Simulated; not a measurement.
# CHN (hydrogen cyanide): a chain of runs

Aim: a point of an energy scan (CAM-B3LYP/6-31G), then a point of an energy scan (CAM-B3LYP/6-31G), then a point of an energy scan (CAM-B3LYP/6-31G), then a point of an energy scan (CAM-B3LYP/6-31G), then a point of an energy scan (UCAM-B3LYP/6-31G) of CHN (hydrogen cyanide). 

The results are computed with an electronic-structure code.

## Step 1: The molecule

The species is CHN (3 atoms), typed as a singlet with charge 0. SMILES: `C#N`. Geometry: relaxed at PBE0-D4/def2-TZVP.

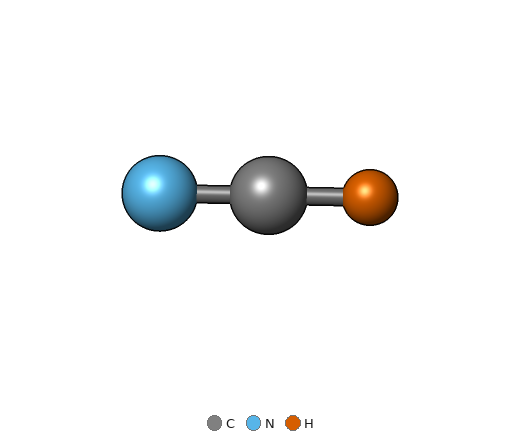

The structure, seen from a chosen angle (carbon grey, nitrogen blue, hydrogen orange).

## Step 2: A point of an energy scan at CAM-B3LYP/6-31G (held atoms (3, 1), held distance 0.9618 angstrom) (run 1)

job.yaml

```yaml
crystal:
  periodic: [false, false, false]
  atoms:
    - symbol: C
      position_ang: [-0.005600, -0.024400, -0.005600]
    - symbol: "N"
      position_ang: [0.252000, 1.061000, 0.255200]
    - symbol: H
      position_ang: [-0.246400, -1.036600, -0.249500]
basis:
  gaussian: {orbitals: 6-31G}
hamiltonian: {xc: {name: CAM-B3LYP}}
relax: {max_steps: 60, constraints: [{distance: [2, 0], at: 0.9618}]}
```

Command:

```console
$ dft run job.yaml --threads 1 --pin off --max-ram 2610MiB --events-out events.jsonl --progress --plain --runs-dir runs
```

The log of the run:

```text
Warning: RAYON_NUM_THREADS=1 ignored (pool sized by the plan → 1); use --threads N
The last accepted step is kept in runs//last_step.txt (removed where the run ends without a failure and the disk answers)
[... 51 lines left out ...]
Total energy: -2539.68705471 eV, -93.3317777989 hartree
[... 3 lines left out ...]
Dipole moment:    -0.133473    -0.561777    -0.135159 e Å
```

Wall time 2.4 s (1 thread of Arm Neoverse V1, shared host).

## Step 3: A point of an energy scan at CAM-B3LYP/6-31G (held atoms (3, 1), held distance 1.0687 angstrom) (run 2)

job.yaml

```yaml
crystal:
  periodic: [false, false, false]
  atoms:
    - symbol: C
      position_ang: [-0.014928, -0.062847, -0.015083]
    - symbol: N
      position_ang: [0.246336, 1.036815, 0.249480]
    - symbol: H
      position_ang: [-0.231408, -0.973968, -0.234297]
basis:
  gaussian:
    orbitals: 6-31G
hamiltonian:
  xc: {name: CAM-B3LYP}
relax:
  max_steps: 60
  constraints: [{distance: [2, 0], at: 1.0687}]
```

Command:

```console
$ dft run job.yaml --threads 1 --pin off --max-ram 2610MiB --events-out events.jsonl --progress --plain --runs-dir runs
```

The log of the run:

```text
Warning: RAYON_NUM_THREADS=1 ignored (pool sized by the plan → 1); use --threads N
The last accepted step is kept in runs//last_step.txt (removed where the run ends without a failure and the disk answers)
[... 51 lines left out ...]
Total energy: -2539.95679269 eV, -93.3416904867 hartree
[... 3 lines left out ...]
Dipole moment:    -0.139889    -0.588780    -0.141656 e Å
```

Wall time 2.3 s (1 thread of Arm Neoverse V1, shared host).

## Step 4: A point of an energy scan at CAM-B3LYP/6-31G (held atoms (3, 1), held distance 1.229 angstrom) (run 3)

input.yaml

```yaml
crystal:
  periodic: [false, false, false]
  atoms:
    - {symbol: C, position_ang: [-0.007029, -0.029595, -0.007084]}
    - {symbol: "N", position_ang: [0.254596, 1.071580, 0.257845]}
    - {symbol: H, position_ang: [-0.247568, -1.041984, -0.250661]}
basis:
  gaussian: {orbitals: 6-31G}
hamiltonian: {xc: {name: CAM-B3LYP}}
relax: {max_steps: 60, constraints: [{distance: [2, 0], at: 1.229}]}
```

Command:

```console
$ dft run input.yaml --threads 1 --pin off --max-ram 2610MiB --events-out events.jsonl --progress --plain --runs-dir runs
```

The log of the run:

```text
Warning: RAYON_NUM_THREADS=1 ignored (pool sized by the plan → 1); use --threads N
The last accepted step is kept in runs//last_step.txt (removed where the run ends without a failure and the disk answers)
[... 51 lines left out ...]
Total energy: -2539.55245585 eV, -93.3268313819 hartree
[... 3 lines left out ...]
Dipole moment:    -0.149207    -0.627998    -0.151091 e Å
```

It took 2.4 s on 1 thread of Arm Neoverse V1, shared host.

## Step 5: A point of an energy scan at CAM-B3LYP/6-31G (held atoms (3, 1), held distance 1.3892 angstrom) (run 4)

run.yaml

```yaml
crystal:
  periodic: [false, false, false]
  atoms:
    - {symbol: C, position_ang: [0.004842, 0.020375, 0.004937]}
    - {symbol: "N", position_ang: [0.266931, 1.123494, 0.270336]}
    - {symbol: H, position_ang: [-0.271774, -1.143868, -0.275173]}
basis:
  gaussian:
    orbitals: 6-31G
hamiltonian:
  xc: {name: CAM-B3LYP}
relax:
  max_steps: 60
  constraints: [{distance: [2, 0], at: 1.3892}]
```

Command:

```console
$ dft run run.yaml --threads 1 --pin off --max-ram 2610MiB --events-out events.jsonl --progress --plain --runs-dir runs
```

The log of the run:

```text
Warning: RAYON_NUM_THREADS=1 ignored (pool sized by the plan → 1); use --threads N
The last accepted step is kept in runs//last_step.txt (removed where the run ends without a failure and the disk answers)
[... 51 lines left out ...]
Total energy: -2538.73599627 eV, -93.2968270457 hartree
[... 3 lines left out ...]
Dipole moment:    -0.158066    -0.665286    -0.160062 e Å
```

Run time: 2.5 s. Hardware: 1 thread of Arm Neoverse V1, shared host.

## Step 6: A point of an energy scan at UCAM-B3LYP/6-31G (held atoms (3, 1), held distance 1.603 angstrom) (run 5)

input.yaml

```yaml
basis:
  gaussian: {orbitals: 6-31G}
crystal:
  periodic: [false, false, false]
  atoms:
    - {symbol: C, position_ang: [0.016732, 0.070420, 0.016978]}
    - {symbol: "N", position_ang: [0.279207, 1.175162, 0.282767]}
    - {symbol: H, position_ang: [-0.295941, -1.245582, -0.299645]}
magnetization: {spin_polarized: true}
hamiltonian: {xc: {name: CAM-B3LYP}}
relax: {max_steps: 60, constraints: [{distance: [2, 0], at: 1.603}]}
```

Command:

```console
$ dft run input.yaml --threads 1 --pin off --max-ram 2610MiB --events-out events.jsonl --progress --plain --runs-dir runs
```

The log of the run:

```text
Warning: RAYON_NUM_THREADS=1 ignored (pool sized by the plan → 1); use --threads N
The last accepted step is kept in runs//last_step.txt (removed where the run ends without a failure and the disk answers)
[... 51 lines left out ...]
Total energy: -2537.49538933 eV, -93.2512355816 hartree
[... 3 lines left out ...]
Dipole moment:    -0.168761    -0.710298    -0.170893 e Å
```

It took 3.6 s on 1 thread of Arm Neoverse V1, shared host.

## Step 7: Summary of results

| quantity | value |
| --- | --- |
| run 1, CAM-B3LYP/6-31G: total energy | -93.33178 Eh |
| run 1, CAM-B3LYP/6-31G: dipole moment | 2.85 D |
| run 2, CAM-B3LYP/6-31G: total energy | -93.34169 Eh |
| run 2, CAM-B3LYP/6-31G: dipole moment | 2.99 D |
| run 3, CAM-B3LYP/6-31G: total energy | -93.32683 Eh |
| run 3, CAM-B3LYP/6-31G: dipole moment | 3.18 D |
| run 4, CAM-B3LYP/6-31G: total energy | -93.29683 Eh |
| run 4, CAM-B3LYP/6-31G: dipole moment | 3.37 D |
| run 5, UCAM-B3LYP/6-31G: total energy | -93.25124 Eh |
| run 5, UCAM-B3LYP/6-31G: dipole moment | 3.60 D |

In words: Mulliken charges (run 5, UCAM-B3LYP/6-31G) run from -0.27 on N2 to +0.26 on H3.
